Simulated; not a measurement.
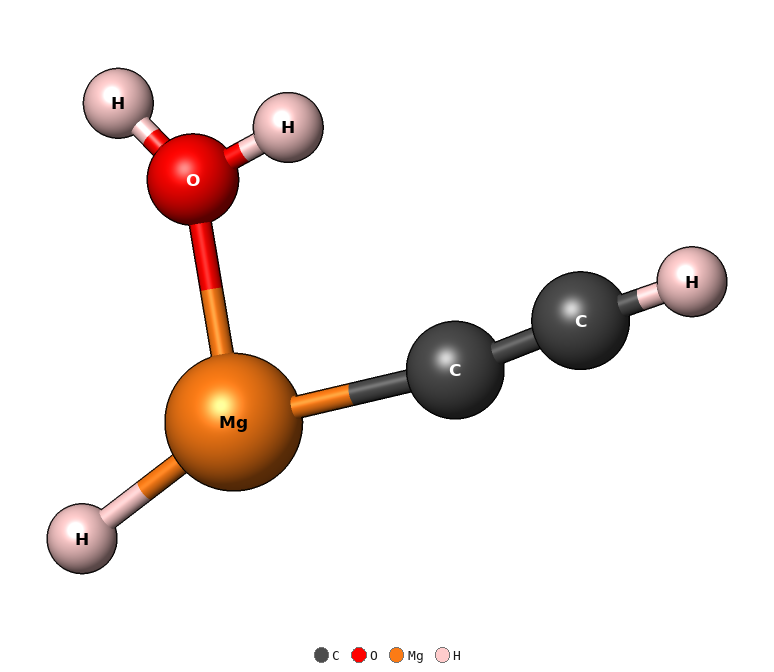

The computed structure is the end point of a PBE0-D4/def2-TZVP optimisation. No frequency run is at hand to confirm it as a minimum. Properties computed with RKS PBE0-D4/def2-TZVPP.

What does the calculation give?

The species is C₂H₄MgO.
- HOMO energy (Kohn–Sham orbital): −7.08 eV
- LUMO energy (Kohn–Sham orbital): −0.45 eV
- HOMO–LUMO gap: 6.63 eV
- dispersion correction: −9.5 kJ/mol

The PBE0-D4/def2-TZVPP run behind this (8 atoms in its input) needed 2.7 s on 2 threads of Arm Neoverse V1. The host was shared, and the program was a development build.
